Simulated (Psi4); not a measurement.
# C3H2N (SMILES C#C[C]=N) at 3 levels

Wanted: a comparison of 3 runs (UBLYP/6-31G**, UB1LYP/cc-pVTZ, UMP2/aug-pcseg-0) of C3H2N. 

The results are computed with Psi4 1.11.

## Step 1: The structure to begin with

C3H2N: 6 atoms, total charge 0, spin state doublet. As SMILES, `C#C[C]=N`. The coordinates come from a GFN2-xTB relaxation.

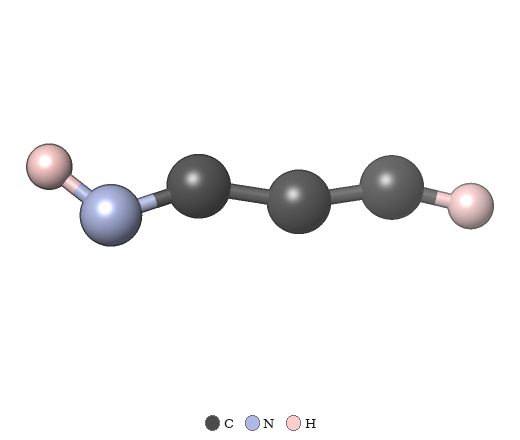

Viewed from a chosen angle; carbon dark grey, nitrogen light blue, hydrogen pink.

## Step 2: Energy and forces at UBLYP/6-31G(d,p) (spherical functions) (run 1)

input.dat

```
memory 1600 mb

molecule m {
  0 2
  C
  C 1 R2
  C 2 R3 1 A3
  N 3 R4 2 A4 1 D4
  H 1 R5 2 A5 3 D5
  H 4 R6 3 A6 2 D6

  R2 = 1.234433
  R3 = 1.317748
  A3 = 161.99512
  R4 = 1.224141
  A4 = 152.45699
  D4 = -179.95213
  R5 = 1.051133
  A5 = 157.47898
  D5 = -179.903
  R6 = 1.013593
  A6 = 121.8354
  D6 = 179.966
  symmetry c1
  no_reorient
  no_com
}

set basis 6-31G**
set reference uks
set puream true
set e_convergence 1e-09
set d_convergence 1e-08
set scf_type pk
set dft_radial_points 99
set dft_spherical_points 590
set maxiter 200

E, wfn = gradient('blyp', return_wfn=True)
```

The run is started by

```
$ psi4 -i input.dat -o output.dat -n 1
```

output.dat:

```text
Psi4 1.11 release

gradient() will perform analytic gradient computation.

   => Loading Basis Set <=

    Name: 6-31G**
    Role: ORBITAL
    Keyword: BASIS

         ---------------------------------------------------------
                                   SCF
                              UKS Reference
                        1 Threads,   1525 MiB Core
         ---------------------------------------------------------

  ==> Geometry <==

    Molecular point group: c1
    Full point group: C1

    Geometry (in Angstrom), charge = 0, multiplicity = 2:

[... 87 lines left out ...]
    Weights Tolerance      =       1.00E-15
[... 53 lines left out ...]
   @UKS iter   4:  -170.05164132111278   -9.40438e-02   2.50188e-03 DIIS/ADIIS
[... 5 lines left out ...]
   @UKS iter  10:  -170.06905574845115   -4.62319e-07   2.36223e-06 DIIS
[... 5 lines left out ...]
  Energy and wave function converged.
[... 50 lines left out ...]
    Final Occupation by Irrep:
[... 14 lines left out ...]
    Empirical Dispersion Energy =           0.0000000000000000
[... 120 lines left out ...]
    Weights Tolerance      =       1.00E-15
[... 1 line left out ...]
  -Total Gradient:
     Atom            X                  Y                   Z
    ------   -----------------  -----------------  -----------------
       1       -0.000024796654     0.004805317269     0.018518326269
       2       -0.000007608045    -0.001993417655    -0.002801806053
       3        0.000023125698     0.012846673667     0.004504164111
       4        0.000000654778    -0.020311777874    -0.030526448852
       5        0.000010961976    -0.008049549553     0.016996584189
       6       -0.000002316467     0.012703052849    -0.006693267156

	total time  =          1 seconds =       0.02 minutes

    Psi4 run time: 0:00:12.01
```

Wall time 13 s (1 thread of Intel Xeon 6975P-C (Granite Rapids), shared host); peak memory 0.78 GiB.

## Step 3: A single-point energy at UB1LYP/cc-pVTZ (run 2)

c3h2n.xyz

```xyz
6
C3H2N
C      1.528910     0.134890    -0.963860
C      0.565090     0.019690    -0.201230
C     -0.667520    -0.028160     0.262280
N     -1.483520    -0.174770     1.162930
H      2.538190     0.156530    -1.256720
H     -2.481150    -0.108170     0.996590
```

job.py

```python
import psi4

psi4.set_memory(1600000000)
psi4.set_num_threads(1)
psi4.core.set_output_file('output.dat', False)

with open('c3h2n.xyz') as f:
    atoms = ''.join(f.readlines()[2:])
geom = psi4.geometry('0 2\n' + atoms + 'symmetry c1\nno_reorient\nno_com')

psi4.set_options({
    'basis': 'cc-pVTZ',
    'reference': 'uks',
    'scf_type': 'pk',
})

energy_value, wavefunction = psi4.energy('b1lyp', molecule=geom, return_wfn=True)
print(f'b1lyp energy: {energy_value:.10f} Eh')
```

The run is started by

```
$ python job.py
```

output.dat:

```text
=> Loading Basis Set <=

    Name: CC-PVTZ
    Role: ORBITAL
    Keyword: BASIS

         ---------------------------------------------------------
                                   SCF
                              UKS Reference
                        1 Threads,   1525 MiB Core
         ---------------------------------------------------------

  ==> Geometry <==

    Molecular point group: c1
    Full point group: C1

    Geometry (in Angstrom), charge = 0, multiplicity = 2:

[... 146 lines left out ...]
   @UKS iter   2:  -169.83851300583717    4.03816e-03   4.98707e-03 DIIS/ADIIS
[... 4 lines left out ...]
   @UKS iter   7:  -170.10578834666728   -4.04544e-05   4.74444e-05 DIIS
[... 4 lines left out ...]
   @UKS iter  12:  -170.10584700059687   -1.17248e-07   3.59928e-07 DIIS
[... 12 lines left out ...]
   @S   Expected:                5.000000000E-01
[... 49 lines left out ...]
    One-Electron Energy =                -393.9750376970563366
[... 4 lines left out ...]
    Total Energy =                       -170.1058470005968672
[... 10 lines left out ...]
Computation Completed

Properties will be evaluated at   0.000000,   0.000000,   0.000000 [a0]

Properties computed using the SCF density matrix

 Multipole Moments:

 ------------------------------------------------------------------------------------
     Multipole            Electronic (a.u.)      Nuclear  (a.u.)        Total (a.u.)
 ------------------------------------------------------------------------------------

 L = 1.  Multiply by 2.5417464519 to convert [e a0] to [Debye]
 Dipole X            :          3.2461441           -3.3423964           -0.0962523
 Dipole Y            :          0.8480957           -0.7870898            0.0610059
 Dipole Z            :         -4.9536977            4.6553781           -0.2983196
 Magnitude           :                                                    0.3193443

 ------------------------------------------------------------------------------------

	total time  =         28 seconds =       0.47 minutes
```

Standard output:

```text
b1lyp energy: -170.1058470006 Eh
```

Wall time 29 s (1 thread of Intel Xeon 6975P-C (Granite Rapids), shared host); peak memory 1.2 GiB.

## Step 4: Energy and forces at UMP2/aug-pcseg-0 (sfX2C, density fitting, density fitting for correlation) (run 3)

input.in

```
memory 1600 MB

molecule {
  0 2
  C      1.528910     0.134890    -0.963860
  C      0.565090     0.019690    -0.201230
  C     -0.667520    -0.028160     0.262280
  N     -1.483520    -0.174770     1.162930
  H      2.538190     0.156530    -1.256720
  H     -2.481150    -0.108170     0.996590
}

set globals {
  reference    uhf
  scf_type     df
  mp2_type     df
  relativistic x2c
}

e_tot, wfn = gradient('mp2/aug-pcseg-0', return_wfn=True)
```

The run is started by

```
$ psi4 -i input.in -o input.out -n 1
```

input.out:

```text
Psi4 1.11 release

Relativistic analytic gradients are not implemented yet, re-routing to finite differences.

         ----------------------------------------------------------
                                   FINDIF
         ----------------------------------------------------------

  Using finite-differences of energies to determine gradients.
    Generating geometries for use with 3-point formula.
    Displacement size will be 5.00e-03.
    Number of atoms is 6.
    Number of symmetric SALCs is 12.
    Translations projected? 1. Rotations projected? 1.
    Number of geometries (including reference) is 25.
 25 displacements needed ...

  //>>>>>>>>>>>>>>>>>>>>>>>>>>>>>>>>>>>//
  //    FiniteDifference Computations  //
  //<<<<<<<<<<<<<<<<<<<<<<<<<<<<<<<<<<<//

[... 446 lines left out ...]
    Two-Electron Energy =                 139.6037610210522644
[... 797 lines left out ...]
   @Spin Contamination Metric:   5.813500753E-01
[... 804 lines left out ...]
   @DF-UHF iter  25:  -168.68411219215426   -1.42109e-13   2.15937e-09 DIIS
[... 807 lines left out ...]
   @DF-UHF iter  13:  -168.68405016154836   -3.96374e-04   4.31897e-05 DIIS
[... 807 lines left out ...]
   @DF-UHF iter   5:  -168.67341427510721   -2.34191e-03   3.80330e-04 DIIS/ADIIS
[... 798 lines left out ...]
    WARNING: The X2C and Dirac Hamiltonians have substatially different eigenvalues!
[... 779 lines left out ...]
	 SCS Total Energy          =    -169.0073875990665897 [Eh]
[... 2 lines left out ...]
	total time  =          0 seconds =       0.00 minutes

    Psi4 run time: 0:00:00.59

  //>>>>>>>>>>>>>>>>>>>>>>>>>>>>>>>>>>>//
  //      FiniteDifference Results     //
  //<<<<<<<<<<<<<<<<<<<<<<<<<<<<<<<<<<<//

  Computing gradient from energies.
    Using 3-point formula.
    Energy without displacement: -169.0183905346
    Check energies below for precision!
    Forces are for mass-weighted, symmetry-adapted cartesians [a0].

     Coord      Energy(-1)        Energy(+1)            Force
        0   -169.0184731449   -169.0183047681      0.0168376727
        1   -169.0184038059   -169.0183767687      0.0027037163
        2   -169.0183188015   -169.0184619281     -0.0143126513
[... 8 lines of this table left out ...]
       11   -169.0182519108   -169.0185191424     -0.0267231637
         -------------------------------------------------------------

    Psi4 run time: 0:00:17.42

[set-up sections that repeat, and orbital energies of the middle runs, are left out above]
```

It took 19 s on 1 thread of Intel Xeon 6975P-C (Granite Rapids), shared host; peak memory 0.21 GiB.

## Step 5: Overview of the runs

| run | level | task | SCF convergence threshold | density convergence threshold | energy (Eh) | dipole moment (D) | HOMO energy (eV) | LUMO energy (eV) | wall time |
| --- | --- | --- | --- | --- | --- | --- | --- | --- | --- |
| 1 | UBLYP/6-31G** (spherical functions) | gradient | 1e-09 | 1e-08 | -170.069056 | 0.76 | -3.65 | -2.56 | 13 s |
| 2 | UB1LYP/cc-pVTZ | energy | – | – | -170.105847 | 0.81 | -5.30 | -1.99 | 29 s |
| 3 | UMP2/aug-pcseg-0 (sfX2C, density fitting, density fitting for correlation) | gradient | – | – | -169.018391 | – | – | – | 19 s |

## Step 6: Outcome

```
                       quantity          value
            run 3: total energy  -169.01839 Eh
      run 3: correlation energy     -334.3 mEh
                    run 3: ⟨S²⟩          1.330
run 3: largest force on an atom     5.448 eV/Å
```

**Reading.** Totals of different functionals can't be ranked against each other. Spin contamination: run 3 ⟨S²⟩ = 1.33. All runs together took 61 s, the longest 29 s.
